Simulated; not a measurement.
# C on a two-dimensional sheet of SnGe of the honeycomb type: a line through a two-coordinate scan, part 2 of 2

One line of a two-coordinate grid on C on a two-dimensional sheet of SnGe of the honeycomb type (2 atoms of substrate and one adsorbate in a 1 × 1 cell): height of C3 above the plane of Ge1 is varied, at position of C3 along the long diagonal of the hexagonal surface cell, from above Ge1 = 1.67 Å.

DFT PBE+D3(BJ), scalar-relativistic, plane waves, PAW. Earlier steps stand in the parts before.

## 5. The run at (1.67 Å, 2.11 Å)

Input file input.yaml:

```yaml
crystal:
  lattice:
    - [4.3384064002, 0.0, 0.0]
    - [-2.1692032001, 3.7571701546, 0.0]
    - [0.0, 0.0, 17.7770937328]
  atoms:
    - { symbol: Ge, position: [0.3333333333, 0.6666666667, 0.2687218622] }
    - { symbol: Sn, position: [0.6666666667, 0.3333333333, 0.2250086578] }
    - { symbol: C, position: [0.5555555556, 0.4444444444, 0.3874139292], spin: 2.0 }
basis:
  ecutwfc: 420
kpoints:
  mp_grid: { grid: [6, 6, 1] }
hamiltonian:
  xc: pbe
  pseudopotentials: { kind: paw, paw: { folder: soft_1 } }
  dispersion: d3bj
scf:
  occupations: { method: gaussian, width: 0.05 }
output:
  forces: true
  eigenvalues: true
  populations: true
magnetization:
  spin_polarized: true
efield:
  axis: 3
  dipole_correction: true
  ramp_width: 0.04
```

Command:

```bash
$ dft run input.yaml --threads 1 --pin off --max-ram 3072MiB --backend cpu --events-out ev --progress --plain --runs-dir out
```

Standard output, cut to the lines that bear on the results:

```text
Warning: RAYON_NUM_THREADS=1 ignored (pool sized by the plan → 1); use --threads N
[...]
Pseudopotentials: kind: paw
Pseudopotential: Ge, paw, valence charge 14, recommended cutoff 420 eV (normal), <dir>
Pseudopotential: Sn, paw, valence charge 14, recommended cutoff 420 eV (normal), <dir>
Pseudopotential: C, paw, valence charge 4, recommended cutoff 420 eV (normal), <dir>
Functional definition: PBE
[...]
Crystal: 3 atoms, lattice volume = 289.769 Å³
Basis set: ecut = 420 eV, 5681 PW (Γ), exchange–correlation on 60×60×240 points (8 copies of the dense FFT grid, shifted against one another)
Bands: 21, of which v1, the nominal top of the filled ones, is band 16 counted from 1 (15 counted from 0)
Symmetry: 2 space group operations
k-points: 13 of 36 (time reversal used)
[...]
Starting moments: Σ|m| = 2 μB on 1 of 3 sites
[...]
Per-site moments (μB) at R_I (Å): [(-0.014773313931585612, 1.081804197311619), (0.020421257481410774, 1.081804197311619), (1.357232199072714, 1.1099631055508414)]
Free energy (F): -10563.251155 eV
[...]
E sigma→0 (E₀):  -10563.249882 eV
Entropy (-TS):   -0.002545 eV (-0.848 meV/atom)
Fermi energy:    -2.196463 eV
Dipole field:    D = -0.108176 V/Å  (p = -0.173229 e·Å, saw-weighted, corrected)
Work function:   Φ+ = 5.9652 eV   Φ− = 4.0422 eV
Levels:          The Fermi level and band energies are counted from a zero that moves with the ramp; work functions are not
[...]
--- Forces (eV/Å), atoms counted from 1 ---
  atom   1  Ge     0.47775212    -0.27583032     1.28630010
  atom   2  Sn    -0.00467638     0.00269991     0.34520575
  atom   3  C     -0.47307720     0.27313125    -1.63150725
[...]
--- Band table (eV; the first three rows and the last of 26) ---
[... band rows left out ...]
[...]
--- Löwdin populations: 3 sites ---
  site symbol       q [e]    m [muB]
     0     Ge     14.0856    -0.0386
     1     Sn     13.6492     0.0645
     2      C      4.1789     1.7702
  spilling = 0.002697 (of n_electrons = 32.000000)
```

It took 30 s on 1 thread of Arm Neoverse V1, shared host; peak memory 0.49 GiB.

From the log: work function 5.97 eV (top face), 4.04 eV (bottom face); dipole along +c -0.173 e·Å per cell.

## 6. The run at (1.67 Å, 3.01 Å)

Changes to input.yaml since step 5:

```diff
@@ -8,3 +8,3 @@
     - { symbol: Sn, position: [0.6666666667, 0.3333333333, 0.2250086578] }
-    - { symbol: C, position: [0.5555555556, 0.4444444444, 0.3874139292], spin: 2.0 }
+    - { symbol: C, position: [0.5555555556, 0.4444444444, 0.4380408772], spin: 2.0 }
 basis:
```

Command:

```bash
$ dft run input.yaml --threads 1 --pin off --max-ram 3072MiB --backend cpu --events-out ev --progress --plain --runs-dir out
```

Standard output, cut to the lines that bear on the results:

```text
Warning: RAYON_NUM_THREADS=1 ignored (pool sized by the plan → 1); use --threads N
[...]
Pseudopotentials: kind: paw
Pseudopotential: Ge, paw, valence charge 14, recommended cutoff 420 eV (normal), <dir>
Pseudopotential: Sn, paw, valence charge 14, recommended cutoff 420 eV (normal), <dir>
Pseudopotential: C, paw, valence charge 4, recommended cutoff 420 eV (normal), <dir>
Functional definition: PBE
[...]
Crystal: 3 atoms, lattice volume = 289.769 Å³
Basis set: ecut = 420 eV, 5681 PW (Γ), exchange–correlation on 60×60×240 points (8 copies of the dense FFT grid, shifted against one another)
Bands: 21, of which v1, the nominal top of the filled ones, is band 16 counted from 1 (15 counted from 0)
Symmetry: 2 space group operations
k-points: 13 of 36 (time reversal used)
[...]
Starting moments: Σ|m| = 2 μB on 1 of 3 sites
[...]
Per-site moments (μB) at R_I (Å): [(-0.018796406521577203, 1.081804197311619), (0.004358798625878371, 1.081804197311619), (1.792989927938225, 1.4198936917276013)]
Free energy (F): -10562.168361 eV
[...]
E sigma→0 (E₀):  -10562.165304 eV
Entropy (-TS):   -0.006113 eV (-2.038 meV/atom)
Fermi energy:    -2.283154 eV
Dipole field:    D = -0.102914 V/Å  (p = -0.164803 e·Å, saw-weighted, corrected)
Work function:   Φ+ = 5.9890 eV   Φ− = 4.1595 eV
Levels:          The Fermi level and band energies are counted from a zero that moves with the ramp; work functions are not
[...]
--- Forces (eV/Å), atoms counted from 1 ---
  atom   1  Ge     0.11432910    -0.06600794     0.43195463
  atom   2  Sn    -0.02586455     0.01493290     0.19903436
  atom   3  C     -0.08844782     0.05106537    -0.63097926
[...]
--- Band table (eV; the first three rows and the last of 26) ---
[... band rows left out ...]
[...]
--- Löwdin populations: 3 sites ---
  site symbol       q [e]    m [muB]
     0     Ge     14.1855    -0.0471
     1     Sn     13.6542     0.0186
     2      C      4.0900     2.0265
  spilling = 0.002199 (of n_electrons = 32.000000)
```

It took 62 s on 1 thread of Arm Neoverse V1, shared host; peak memory 0.51 GiB.

This gives work function 5.99 eV (top face), 4.16 eV (bottom face); dipole along +c -0.165 e·Å per cell.

## 7. The run at (1.67 Å, 3.71 Å)

Changes to input.yaml since step 6:

```diff
@@ -8,3 +8,3 @@
     - { symbol: Sn, position: [0.6666666667, 0.3333333333, 0.2250086578] }
-    - { symbol: C, position: [0.5555555556, 0.4444444444, 0.4380408772], spin: 2.0 }
+    - { symbol: C, position: [0.5555555556, 0.4444444444, 0.4774173923], spin: 2.0 }
 basis:
```

Command:

```bash
$ dft run input.yaml --threads 1 --pin off --max-ram 3072MiB --backend cpu --events-out ev --progress --plain --runs-dir out
```

Standard output, cut to the lines that bear on the results:

```text
Warning: RAYON_NUM_THREADS=1 ignored (pool sized by the plan → 1); use --threads N
[...]
Pseudopotentials: kind: paw
Pseudopotential: Ge, paw, valence charge 14, recommended cutoff 420 eV (normal), <dir>
Pseudopotential: Sn, paw, valence charge 14, recommended cutoff 420 eV (normal), <dir>
Pseudopotential: C, paw, valence charge 4, recommended cutoff 420 eV (normal), <dir>
Functional definition: PBE
[...]
Crystal: 3 atoms, lattice volume = 289.769 Å³
Basis set: ecut = 420 eV, 5681 PW (Γ), exchange–correlation on 60×60×240 points (8 copies of the dense FFT grid, shifted against one another)
Bands: 21, of which v1, the nominal top of the filled ones, is band 16 counted from 1 (15 counted from 0)
Symmetry: 2 space group operations
k-points: 13 of 36 (time reversal used)
[...]
Starting moments: Σ|m| = 2 μB on 1 of 3 sites
[...]
Per-site moments (μB) at R_I (Å): [(0.008361166764166405, 1.081804197311619), (0.007659844222661424, 1.081804197311619), (1.9336463367155088, 1.678247030581431)]
Free energy (F): -10561.936575 eV
[...]
E sigma→0 (E₀):  -10561.933399 eV
Entropy (-TS):   -0.006353 eV (-2.118 meV/atom)
Fermi energy:    -2.446585 eV
Dipole field:    D = -0.106752 V/Å  (p = -0.170949 e·Å, saw-weighted, corrected)
Work function:   Φ+ = 6.2607 eV   Φ− = 4.3630 eV
Levels:          The Fermi level and band energies are counted from a zero that moves with the ramp; work functions are not
[...]
--- Forces (eV/Å), atoms counted from 1 ---
  atom   1  Ge     0.02800593    -0.01616923     0.09432600
  atom   2  Sn    -0.01060400     0.00612222     0.06018485
  atom   3  C     -0.01741542     0.01005480    -0.15451946
[...]
--- Band table (eV; the first three rows and the last of 26) ---
[... band rows left out ...]
[...]
--- Löwdin populations: 3 sites ---
  site symbol       q [e]    m [muB]
     0     Ge     14.1918     0.0145
     1     Sn     13.6662     0.0277
     2      C      4.0734     2.0668
  spilling = 0.002143 (of n_electrons = 32.000000)
```

It took 32 s on 1 thread of Arm Neoverse V1, shared host; peak memory 0.49 GiB.

Read from this run: work function 6.26 eV (top face), 4.36 eV (bottom face); dipole along +c -0.171 e·Å per cell.

## 8. Changed: pseudopotentials.kind nc, lower_state_search standard, ecutwfc left out, folder left out

Changes to input.yaml since step 7:

```diff
@@ -9,4 +9,2 @@
     - { symbol: C, position: [0.5555555556, 0.4444444444, 0.4774173923], spin: 2.0 }
-basis:
-  ecutwfc: 420
 kpoints:
@@ -15,3 +13,3 @@
   xc: pbe
-  pseudopotentials: { kind: paw, paw: { folder: soft_1 } }
+  pseudopotentials: { kind: nc }
   dispersion: d3bj
@@ -19,2 +17,3 @@
   occupations: { method: gaussian, width: 0.05 }
+  lower_state_search: standard
 output:
@@ -22,3 +21,2 @@
   eigenvalues: true
-  populations: true
 magnetization:
```

Command:

```bash
$ dft run input.yaml --threads 1 --pin off --max-ram 3072MiB --backend cpu --events-out ev --progress --plain --runs-dir out
```

Standard output, cut to the lines that bear on the results:

```text
Warning: RAYON_NUM_THREADS=1 ignored (pool sized by the plan → 1); use --threads N
[...]
Pseudopotentials: kind: nc
Pseudopotential: Ge, nc, valence charge 14, recommended cutoff 1061.244064 eV (normal), Ge.nc.paw
Pseudopotential: Sn, nc, valence charge 14, recommended cutoff 979.609905 eV (normal), Sn.nc.paw
Pseudopotential: C, nc, valence charge 4, recommended cutoff 1115.666836 eV (normal), C.nc.paw
Functional definition: PBE
[...]
Crystal: 3 atoms, lattice volume = 289.769 Å³
Basis set: ecut = 1115.666836 eV, 24583 PW (Γ), exchange–correlation on 96×96×400 points (8 copies of the dense FFT grid, shifted against one another)
Bands: 21, of which v1, the nominal top of the filled ones, is band 16 counted from 1 (15 counted from 0)
Symmetry: 2 space group operations
k-points: 13 of 36 (time reversal used)
[...]
Starting moments: Σ|m| = 2 μB on 1 of 3 sites
[...]
SCF converged after 18 iterations
Magnetization: 2.1116 μB (17.0558 up, 14.9442 down)
Absolute magnetization: 2.1118 μB (∫|ρ↑−ρ↓|)
Spin contamination: 0.0052 ħ² per cell (⟨S²⟩ above its minimum at these occupations)
Per-site moments (μB) at R_I (Å): [(0.008026513423635733, 1.081804197311619), (0.007487861329061312, 1.081804197311619), (1.937711697556781, 1.678247030581431)]
Free energy (F): -4794.354560 eV
[...]
E sigma→0 (E₀):  -4794.351431 eV
Entropy (-TS):   -0.006259 eV (-2.086 meV/atom)
Fermi energy:    -2.373171 eV
Dipole field:    D = -0.107629 V/Å  (p = -0.172353 e·Å, saw-weighted, corrected)
Work function:   Φ+ = 6.2854 eV   Φ− = 4.3721 eV
Levels:          The Fermi level and band energies are counted from a zero that moves with the ramp; work functions are not
[...]
--- Forces (eV/Å), atoms counted from 1 ---
  atom   1  Ge     0.02681699    -0.01548280     0.09450870
  atom   2  Sn    -0.00994076     0.00573930     0.05755469
  atom   3  C     -0.01683978     0.00972245    -0.15208658
[...]
--- Band table (eV; the first three rows and the last of 26) ---
[... band rows left out ...]
[...]
```

It took 1.9 min on 1 thread of Arm Neoverse V1, shared host; peak memory 1.1 GiB.

```tsv
run	ending	energy change	gap (eV)	abs. moment (μB)	force (eV/Å)	cycles	time
step 7	converged	-	0.00	2.11	0.16	20	32 s
variant	converged	not comparable	0.00	2.11	0.15	18	1.9 min
```

Total energies don't compare across a change of potentials; pressure, gap, moments and forces, where computed, barely move. Cost: 18 SCF cycles against 20, 1.9 min against 32 s.

## 9. The line in numbers

This closing draws on all 2 parts.

| height of C3 above the plane of Ge1 (Å) | step | energy (eV) | slope (eV per Å) | magnetic moment (μB per cell) | dipole moment (e·Å) |
| --- | --- | --- | --- | --- | --- |
| 0.91 | 3 | 0.00 | −3.84 | 0.24 | −0.137 |
| 1.51 | 4 | 0.05 | 1.60 | 1.29 | −0.166 |
| 2.11 | 5 | 1.03 | 1.63 | 1.80 | −0.173 |
| 2.51 | – | 1.62 | 1.29 | 1.89 | −0.164 |
| 3.01 | 6 | 2.11 | 0.63 | 2.00 | −0.165 |
| 3.71 | 7 | 2.34 | 0.15 | 2.11 | −0.171 |

Energies count from the lowest point of the line. Rows without a step come from runs not printed here or follow by symmetry. Slopes come from the forces (and the stress, where the cell changes), not from differences of energies.

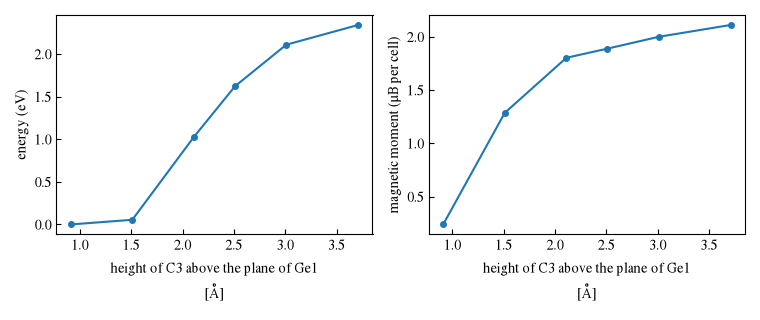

Energy and magnetic moment along the line.

```tsv
run	outcome
step 8, run with pseudopotentials.kind nc, lower_state_search standard, ecutwfc left out, folder left out (against step 7)	converged
```

What this shows: The lowest point computed is at the end of the line, 0.91 Å, but the slope there points inward, so the minimum lies between it and the next point. The highest point computed, at 3.71 Å, lies 2.34 eV above the lowest. This is one cut through a surface in two coordinates; the map's lowest point lies off it. Between some neighbouring points the energy changes steeply, from close contacts of the rigid frames or a change of state; the map doesn't tell which. The host is rigid and the atom is kept to this plane, so wells and barriers of the map are not those of diffusion. The gap on the mesh closes on part of the grid.
